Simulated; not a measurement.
## Molecular dynamics, with input and output: Si₂H₈S (part 1 of 3)

Si₂H₈S, computed with RKS r2SCAN-D4/def2-SVP.

It belongs to a series of runs on one base structure; here: dynamics from the highest image of the converged band. Figures and captions count atoms from 1; the log counts them from 0 in places.

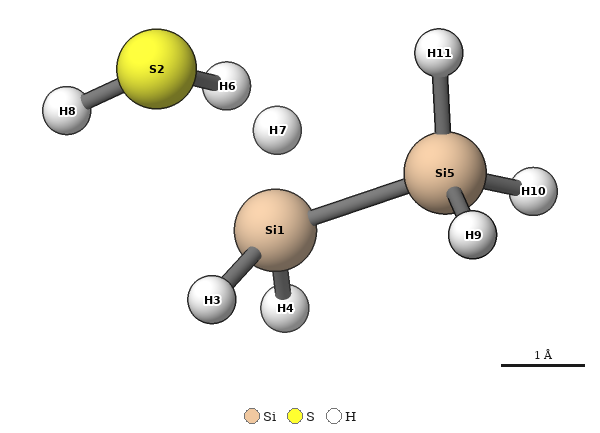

**Figure 1.** The input geometry (ball-and-stick view, seen at a tilt; atoms are numbered from 1 in the order of the input). Bond lengths as drawn: H–S 1.35 to 1.65 Å, H–Si 1.49 to 1.51 Å and Si–Si 2.34 Å.

The input:
```yaml
crystal:
  periodic: [false, false, false]
  atoms:
    - { symbol: Si, position_ang: [-0.812682, -0.25591, 0.121283] }
    - { symbol: S, position_ang: [0.847476, -1.933924, -0.870966] }
    - { symbol: H, position_ang: [-1.690778, -0.567037, -1.061997] }
    - { symbol: H, position_ang: [-1.834429, -0.167886, 1.227821] }
    - { symbol: Si, position_ang: [0.427095, 1.707145, -0.185373] }
    - { symbol: H, position_ang: [0.681689, -1.382787, 0.678669] }
    - { symbol: H, position_ang: [0.229608, -0.79975, 1.388661] }
    - { symbol: H, position_ang: [0.040726, -2.974938, -0.559653] }
    - { symbol: H, position_ang: [-0.082933, 2.477446, -1.359014] }
    - { symbol: H, position_ang: [0.336689, 2.554815, 1.041578] }
    - { symbol: H, position_ang: [1.85754, 1.342725, -0.421109] }
basis:
  gaussian: { orbitals: def2-SVP }
hamiltonian:
  xc: r2scan
  dispersion: d4
md:
  timestep: 0.5
  n_steps: 200
  ensemble: nve
  temperature: 100.0
  initial_velocities: maxwell_boltzmann
  seed: 9929
```

Run on 2 threads of Intel Xeon (Sapphire Rapids), 16 GiB of memory available, shared host.

Run as:
```bash
dft run input.yaml --threads 2 --pin off --max-ram 3072MiB --backend cpu --events-out ev --progress --plain --runs-dir out
```

The program's output:
```
Engine: dft, x86_64-unknown-linux-gnu
Functional definition: r2SCAN
  parameter k0 = 0.174
  parameter k1 = 0.065
  parameter a1 = 4.9479
  exchange = r2scan_x(k0 = k0, k1 = k1, a1 = a1)
  correlation = r2scan_c
1061 factors; their error is unknown
mean field evaluation 1: about -26707.2137 eV, gradient 1.3e1 eV
mean field evaluation 2: about -26707.7742 eV, gradient 5.4e0 eV
mean field evaluation 4: about -26707.8770 eV, gradient 5.9e-1 eV
mean field evaluation 8: about -26707.7858 eV, gradient 1.4e-1 eV
mean field evaluation 16: about -26707.7859 eV, gradient 4.8e-5 eV
mean field -26707.78589479 eV, -981.4930284460 hartree, gradient 4.8e-5 eV, S^2 0.000000; 0 other end points of the search recorded, 0 dependent functions left out
the calculation of the forces begins
reference -26707.78590536 eV, -981.4930288343 hartree; 26, 26 occupied and 68, 68 virtual orbitals, 1061 factors
md step     0: t =     0.00 fs  T =   100.0 K  F+E_penalty+E_count = -26707.84769245 eV  E_kin = 0.116334 eV  conserved = -26707.73135845 eV  (26 SCF iters)
these checks for a lower state are left out or cut short: starts, cluster_reference, orbital_swaps, neighbouring_geometries, increment
1061 factors; their error is unknown
mean field -26707.78397723 eV, -981.4929579770 hartree, gradient 2.1e-5 eV, S^2 0.000000; 0 other end points of the search recorded, 0 dependent functions left out
the calculation of the forces begins
reference -26707.78398778 eV, -981.4929583649 hartree; 26, 26 occupied and 68, 68 virtual orbitals, 1061 factors
md step     1: t =     0.50 fs  T =    98.4 K  F+E_penalty+E_count = -26707.84585836 eV  E_kin = 0.114516 eV  conserved = -26707.73134189 eV  (31 SCF iters)
[... from here on the SCF iterations and repeated set-up lines of each step are left out, up to the last step ...]
md step     2: t =     1.00 fs  T =    93.8 K  F+E_penalty+E_count = -26707.84041763 eV  E_kin = 0.109133 eV  conserved = -26707.73128444 eV  (31 SCF iters)
md step     3: t =     1.50 fs  T =    86.9 K  F+E_penalty+E_count = -26707.83228788 eV  E_kin = 0.101091 eV  conserved = -26707.73119648 eV  (31 SCF iters)
md step     4: t =     2.00 fs  T =    78.9 K  F+E_penalty+E_count = -26707.82285894 eV  E_kin = 0.091762 eV  conserved = -26707.73109719 eV  (31 SCF iters)
md step     5: t =     2.50 fs  T =    71.1 K  F+E_penalty+E_count = -26707.81369145 eV  E_kin = 0.082681 eV  conserved = -26707.73101003 eV  (29 SCF iters)
md step     6: t =     3.00 fs  T =    64.6 K  F+E_penalty+E_count = -26707.80615372 eV  E_kin = 0.075198 eV  conserved = -26707.73095543 eV  (31 SCF iters)
md step     7: t =     3.50 fs  T =    60.3 K  F+E_penalty+E_count = -26707.80110481 eV  E_kin = 0.070160 eV  conserved = -26707.73094467 eV  (31 SCF iters)
md step     8: t =     4.00 fs  T =    58.2 K  F+E_penalty+E_count = -26707.79872265 eV  E_kin = 0.067746 eV  conserved = -26707.73097630 eV  (31 SCF iters)
md step     9: t =     4.50 fs  T =    58.0 K  F+E_penalty+E_count = -26707.79852745 eV  E_kin = 0.067491 eV  conserved = -26707.73103626 eV  (31 SCF iters)
md step    10: t =     5.00 fs  T =    58.9 K  F+E_penalty+E_count = -26707.79958533 eV  E_kin = 0.068480 eV  conserved = -26707.73110565 eV  (31 SCF iters)
md step    11: t =     5.50 fs  T =    59.9 K  F+E_penalty+E_count = -26707.80080621 eV  E_kin = 0.069641 eV  conserved = -26707.73116504 eV  (31 SCF iters)
md step    12: t =     6.00 fs  T =    60.2 K  F+E_penalty+E_count = -26707.80124579 eV  E_kin = 0.070046 eV  conserved = -26707.73120005 eV  (31 SCF iters)
md step    13: t =     6.50 fs  T =    59.4 K  F+E_penalty+E_count = -26707.80033031 eV  E_kin = 0.069125 eV  conserved = -26707.73120519 eV  (31 SCF iters)
md step    14: t =     7.00 fs  T =    57.4 K  F+E_penalty+E_count = -26707.79795938 eV  E_kin = 0.066778 eV  conserved = -26707.73118099 eV  (31 SCF iters)
md step    15: t =     7.50 fs  T =    54.5 K  F+E_penalty+E_count = -26707.79449532 eV  E_kin = 0.063361 eV  conserved = -26707.73113445 eV  (30 SCF iters)
md step    16: t =     8.00 fs  T =    51.2 K  F+E_penalty+E_count = -26707.79065838 eV  E_kin = 0.059583 eV  conserved = -26707.73107554 eV  (30 SCF iters)
md step    17: t =     8.50 fs  T =    48.4 K  F+E_penalty+E_count = -26707.78737024 eV  E_kin = 0.056355 eV  conserved = -26707.73101496 eV  (26 SCF iters)
md step    18: t =     9.00 fs  T =    47.0 K  F+E_penalty+E_count = -26707.78558292 eV  E_kin = 0.054620 eV  conserved = -26707.73096259 eV  (30 SCF iters)
md step    19: t =     9.50 fs  T =    47.4 K  F+E_penalty+E_count = -26707.78612414 eV  E_kin = 0.055198 eV  conserved = -26707.73092634 eV  (30 SCF iters)
md step    20: t =    10.00 fs  T =    50.4 K  F+E_penalty+E_count = -26707.78957997 eV  E_kin = 0.058671 eV  conserved = -26707.73090945 eV  (30 SCF iters)
md step    21: t =    10.50 fs  T =    56.2 K  F+E_penalty+E_count = -26707.79623555 eV  E_kin = 0.065324 eV  conserved = -26707.73091142 eV  (30 SCF iters)
md step    22: t =    11.00 fs  T =    64.6 K  F+E_penalty+E_count = -26707.80607726 eV  E_kin = 0.075148 eV  conserved = -26707.73092889 eV  (30 SCF iters)
md step    23: t =    11.50 fs  T =    75.6 K  F+E_penalty+E_count = -26707.81885355 eV  E_kin = 0.087898 eV  conserved = -26707.73095533 eV  (30 SCF iters)
md step    24: t =    12.00 fs  T =    88.7 K  F+E_penalty+E_count = -26707.83418476 eV  E_kin = 0.103202 eV  conserved = -26707.73098252 eV  (30 SCF iters)
md step    25: t =    12.50 fs  T =   103.8 K  F+E_penalty+E_count = -26707.85169907 eV  E_kin = 0.120697 eV  conserved = -26707.73100187 eV  (30 SCF iters)
md step    26: t =    13.00 fs  T =   120.5 K  F+E_penalty+E_count = -26707.87117107 eV  E_kin = 0.140164 eV  conserved = -26707.73100714 eV  (30 SCF iters)
md step    27: t =    13.50 fs  T =   138.9 K  F+E_penalty+E_count = -26707.89262950 eV  E_kin = 0.161635 eV  conserved = -26707.73099411 eV  (29 SCF iters)
md step    28: t =    14.00 fs  T =   159.4 K  F+E_penalty+E_count = -26707.91640913 eV  E_kin = 0.185444 eV  conserved = -26707.73096539 eV  (30 SCF iters)
md step    29: t =    14.50 fs  T =   182.4 K  F+E_penalty+E_count = -26707.94311251 eV  E_kin = 0.212184 eV  conserved = -26707.73092877 eV  (29 SCF iters)
md step    30: t =    15.00 fs  T =   208.5 K  F+E_penalty+E_count = -26707.97349129 eV  E_kin = 0.242598 eV  conserved = -26707.73089331 eV  (29 SCF iters)
md step    31: t =    15.50 fs  T =   238.5 K  F+E_penalty+E_count = -26708.00828968 eV  E_kin = 0.277422 eV  conserved = -26707.73086809 eV  (29 SCF iters)
md step    32: t =    16.00 fs  T =   272.7 K  F+E_penalty+E_count = -26708.04809342 eV  E_kin = 0.317234 eV  conserved = -26707.73085954 eV  (29 SCF iters)
md step    33: t =    16.50 fs  T =   311.5 K  F+E_penalty+E_count = -26708.09321999 eV  E_kin = 0.362349 eV  conserved = -26707.73087056 eV  (29 SCF iters)
md step    34: t =    17.00 fs  T =   354.8 K  F+E_penalty+E_count = -26708.14366021 eV  E_kin = 0.412759 eV  conserved = -26707.73090090 eV  (29 SCF iters)
md step    35: t =    17.50 fs  T =   402.4 K  F+E_penalty+E_count = -26708.19907199 eV  E_kin = 0.468124 eV  conserved = -26707.73094756 eV  (27 SCF iters)
md step    36: t =    18.00 fs  T =   453.7 K  F+E_penalty+E_count = -26708.25883030 eV  E_kin = 0.527826 eV  conserved = -26707.73100392 eV  (29 SCF iters)
md step    37: t =    18.50 fs  T =   508.1 K  F+E_penalty+E_count = -26708.32213721 eV  E_kin = 0.591077 eV  conserved = -26707.73106015 eV  (29 SCF iters)
md step    38: t =    19.00 fs  T =   564.8 K  F+E_penalty+E_count = -26708.38817446 eV  E_kin = 0.657066 eV  conserved = -26707.73110798 eV  (29 SCF iters)
md step    39: t =    19.50 fs  T =   623.3 K  F+E_penalty+E_count = -26708.45624210 eV  E_kin = 0.725099 eV  conserved = -26707.73114344 eV  (29 SCF iters)
md step    40: t =    20.00 fs  T =   683.1 K  F+E_penalty+E_count = -26708.52582686 eV  E_kin = 0.794658 eV  conserved = -26707.73116891 eV  (29 SCF iters)
md step    41: t =    20.50 fs  T =   743.9 K  F+E_penalty+E_count = -26708.59656404 eV  E_kin = 0.865371 eV  conserved = -26707.73119292 eV  (29 SCF iters)
md step    42: t =    21.00 fs  T =   805.3 K  F+E_penalty+E_count = -26708.66810354 eV  E_kin = 0.936877 eV  conserved = -26707.73122662 eV  (29 SCF iters)
md step    43: t =    21.50 fs  T =   867.0 K  F+E_penalty+E_count = -26708.73993784 eV  E_kin = 1.008659 eV  conserved = -26707.73127850 eV  (28 SCF iters, 3 dispersion substeps)
md step    44: t =    22.00 fs  T =   928.3 K  F+E_penalty+E_count = -26708.81128026 eV  E_kin = 1.079933 eV  conserved = -26707.73134689 eV  (28 SCF iters, 3 dispersion substeps)
md step    45: t =    22.50 fs  T =   988.2 K  F+E_penalty+E_count = -26708.88108575 eV  E_kin = 1.149664 eV  conserved = -26707.73142181 eV  (29 SCF iters, 3 dispersion substeps)
md step    46: t =    23.00 fs  T =  1045.9 K  F+E_penalty+E_count = -26708.94821148 eV  E_kin = 1.216726 eV  conserved = -26707.73148545 eV  (28 SCF iters, 3 dispersion substeps)
md step    47: t =    23.50 fs  T =  1100.5 K  F+E_penalty+E_count = -26709.01171417 eV  E_kin = 1.280203 eV  conserved = -26707.73151096 eV  (30 SCF iters, 3 dispersion substeps)
md step    48: t =    24.00 fs  T =  1151.6 K  F+E_penalty+E_count = -26709.07120861 eV  E_kin = 1.339715 eV  conserved = -26707.73149386 eV  (30 SCF iters, 3 dispersion substeps)
md step    49: t =    24.50 fs  T =  1199.6 K  F+E_penalty+E_count = -26709.12695060 eV  E_kin = 1.395500 eV  conserved = -26707.73145042 eV  (29 SCF iters, 3 dispersion substeps)
md step    50: t =    25.00 fs  T =  1244.9 K  F+E_penalty+E_count = -26709.17961890 eV  E_kin = 1.448222 eV  conserved = -26707.73139708 eV  (29 SCF iters, 3 dispersion substeps)
md step    51: t =    25.50 fs  T =  1288.2 K  F+E_penalty+E_count = -26709.23000053 eV  E_kin = 1.498643 eV  conserved = -26707.73135734 eV  (29 SCF iters, 3 dispersion substeps)
md step    52: t =    26.00 fs  T =  1330.0 K  F+E_penalty+E_count = -26709.27863343 eV  E_kin = 1.547286 eV  conserved = -26707.73134698 eV  (30 SCF iters, 3 dispersion substeps)
md step    53: t =    26.50 fs  T =  1370.4 K  F+E_penalty+E_count = -26709.32564239 eV  E_kin = 1.594298 eV  conserved = -26707.73134391 eV  (29 SCF iters, 3 dispersion substeps)
md step    54: t =    27.00 fs  T =  1409.5 K  F+E_penalty+E_count = -26709.37102138 eV  E_kin = 1.639688 eV  conserved = -26707.73133374 eV  (25 SCF iters, 3 dispersion substeps)
md step    55: t =    27.50 fs  T =  1447.2 K  F+E_penalty+E_count = -26709.41484822 eV  E_kin = 1.683532 eV  conserved = -26707.73131591 eV  (29 SCF iters, 3 dispersion substeps)
md step    56: t =    28.00 fs  T =  1483.6 K  F+E_penalty+E_count = -26709.45729725 eV  E_kin = 1.725986 eV  conserved = -26707.73131124 eV  (29 SCF iters, 3 dispersion substeps)
md step    57: t =    28.50 fs  T =  1519.0 K  F+E_penalty+E_count = -26709.49840392 eV  E_kin = 1.767078 eV  conserved = -26707.73132555 eV  (29 SCF iters, 3 dispersion substeps)
md step    58: t =    29.00 fs  T =  1552.8 K  F+E_penalty+E_count = -26709.53785073 eV  E_kin = 1.806476 eV  conserved = -26707.73137515 eV  (29 SCF iters, 3 dispersion substeps)
md step    59: t =    29.50 fs  T =  1584.5 K  F+E_penalty+E_count = -26709.57480446 eV  E_kin = 1.843352 eV  conserved = -26707.73145247 eV  (29 SCF iters, 3 dispersion substeps)
md step    60: t =    30.00 fs  T =  1613.0 K  F+E_penalty+E_count = -26709.60799407 eV  E_kin = 1.876459 eV  conserved = -26707.73153483 eV  (28 SCF iters, 3 dispersion substeps)
md step    61: t =    30.50 fs  T =  1637.2 K  F+E_penalty+E_count = -26709.63615542 eV  E_kin = 1.904587 eV  conserved = -26707.73156864 eV  (29 SCF iters, 3 dispersion substeps)
md step    62: t =    31.00 fs  T =  1656.5 K  F+E_penalty+E_count = -26709.65862087 eV  E_kin = 1.927055 eV  conserved = -26707.73156608 eV  (29 SCF iters, 3 dispersion substeps)
md step    63: t =    31.50 fs  T =  1671.1 K  F+E_penalty+E_count = -26709.67557783 eV  E_kin = 1.944098 eV  conserved = -26707.73147973 eV  (28 SCF iters, 3 dispersion substeps)
md step    64: t =    32.00 fs  T =  1682.2 K  F+E_penalty+E_count = -26709.68832824 eV  E_kin = 1.956976 eV  conserved = -26707.73135230 eV  (28 SCF iters, 3 dispersion substeps)
md step    65: t =    32.50 fs  T =  1691.4 K  F+E_penalty+E_count = -26709.69885858 eV  E_kin = 1.967641 eV  conserved = -26707.73121796 eV  (29 SCF iters, 3 dispersion substeps)
md step    66: t =    33.00 fs  T =  1700.2 K  F+E_penalty+E_count = -26709.70910941 eV  E_kin = 1.977961 eV  conserved = -26707.73114802 eV  (28 SCF iters, 3 dispersion substeps)
md step    67: t =    33.50 fs  T =  1709.8 K  F+E_penalty+E_count = -26709.72019283 eV  E_kin = 1.989057 eV  conserved = -26707.73113581 eV  (28 SCF iters, 3 dispersion substeps)
md step    68: t =    34.00 fs  T =  1720.1 K  F+E_penalty+E_count = -26709.73223830 eV  E_kin = 2.001050 eV  conserved = -26707.73118862 eV  (29 SCF iters, 3 dispersion substeps)
md step    69: t =    34.50 fs  T =  1730.6 K  F+E_penalty+E_count = -26709.74451859 eV  E_kin = 2.013273 eV  conserved = -26707.73124554 eV  (29 SCF iters, 3 dispersion substeps)
md step    70: t =    35.00 fs  T =  1740.5 K  F+E_penalty+E_count = -26709.75607632 eV  E_kin = 2.024773 eV  conserved = -26707.73130339 eV  (29 SCF iters, 3 dispersion substeps)
md step    71: t =    35.50 fs  T =  1749.0 K  F+E_penalty+E_count = -26709.76601155 eV  E_kin = 2.034665 eV  conserved = -26707.73134620 eV  (28 SCF iters, 3 dispersion substeps)
md step    72: t =    36.00 fs  T =  1755.5 K  F+E_penalty+E_count = -26709.77365227 eV  E_kin = 2.042272 eV  conserved = -26707.73138029 eV  (26 SCF iters, 3 dispersion substeps)
md step    73: t =    36.50 fs  T =  1759.6 K  F+E_penalty+E_count = -26709.77843837 eV  E_kin = 2.047021 eV  conserved = -26707.73141722 eV  (29 SCF iters, 3 dispersion substeps)
md step    74: t =    37.00 fs  T =  1760.7 K  F+E_penalty+E_count = -26709.77976763 eV  E_kin = 2.048307 eV  conserved = -26707.73146049 eV  (29 SCF iters, 3 dispersion substeps)
md step    75: t =    37.50 fs  T =  1758.3 K  F+E_penalty+E_count = -26709.77699815 eV  E_kin = 2.045505 eV  conserved = -26707.73149277 eV  (28 SCF iters, 3 dispersion substeps)
md step    76: t =    38.00 fs  T =  1752.0 K  F+E_penalty+E_count = -26709.76967840 eV  E_kin = 2.038183 eV  conserved = -26707.73149564 eV  (29 SCF iters, 3 dispersion substeps)
md step    77: t =    38.50 fs  T =  1741.9 K  F+E_penalty+E_count = -26709.75783751 eV  E_kin = 2.026390 eV  conserved = -26707.73144705 eV  (28 SCF iters, 3 dispersion substeps)
md step    78: t =    39.00 fs  T =  1728.6 K  F+E_penalty+E_count = -26709.74229474 eV  E_kin = 2.010947 eV  conserved = -26707.73134754 eV  (29 SCF iters, 3 dispersion substeps)
md step    79: t =    39.50 fs  T =  1713.6 K  F+E_penalty+E_count = -26709.72466689 eV  E_kin = 1.993443 eV  conserved = -26707.73122429 eV  (29 SCF iters, 3 dispersion substeps)
md step    80: t =    40.00 fs  T =  1698.4 K  F+E_penalty+E_count = -26709.70691907 eV  E_kin = 1.975794 eV  conserved = -26707.73112464 eV  (28 SCF iters, 3 dispersion substeps)
md step    81: t =    40.50 fs  T =  1684.4 K  F+E_penalty+E_count = -26709.69064082 eV  E_kin = 1.959552 eV  conserved = -26707.73108871 eV  (28 SCF iters, 3 dispersion substeps)
md step    82: t =    41.00 fs  T =  1672.1 K  F+E_penalty+E_count = -26709.67640780 eV  E_kin = 1.945275 eV  conserved = -26707.73113294 eV  (29 SCF iters, 3 dispersion substeps)
md step    83: t =    41.50 fs  T =  1661.1 K  F+E_penalty+E_count = -26709.66360096 eV  E_kin = 1.932378 eV  conserved = -26707.73122301 eV  (29 SCF iters, 3 dispersion substeps)
md step    84: t =    42.00 fs  T =  1650.0 K  F+E_penalty+E_count = -26709.65087526 eV  E_kin = 1.919567 eV  conserved = -26707.73130863 eV  (29 SCF iters, 3 dispersion substeps)
md step    85: t =    42.50 fs  T =  1638.0 K  F+E_penalty+E_count = -26709.63690673 eV  E_kin = 1.905550 eV  conserved = -26707.73135652 eV  (28 SCF iters, 3 dispersion substeps)
md step    86: t =    43.00 fs  T =  1624.3 K  F+E_penalty+E_count = -26709.62095063 eV  E_kin = 1.889591 eV  conserved = -26707.73135930 eV  (28 SCF iters, 3 dispersion substeps)
md step    87: t =    43.50 fs  T =  1608.8 K  F+E_penalty+E_count = -26709.60296951 eV  E_kin = 1.871636 eV  conserved = -26707.73133390 eV  (28 SCF iters, 3 dispersion substeps)
md step    88: t =    44.00 fs  T =  1592.0 K  F+E_penalty+E_count = -26709.58338219 eV  E_kin = 1.852079 eV  conserved = -26707.73130290 eV  (28 SCF iters, 3 dispersion substeps)
md step    89: t =    44.50 fs  T =  1574.3 K  F+E_penalty+E_count = -26709.56268538 eV  E_kin = 1.831400 eV  conserved = -26707.73128572 eV  (28 SCF iters, 3 dispersion substeps)
```

Time and hardware: the r2SCAN-D4/def2-SVP dynamics run behind this (11 atoms in its input) needed 6.5 min of wall time on 2 threads of Intel Xeon Platinum 8488C (Sapphire Rapids). The machine was shared, so the time is rough. The program was a development build.
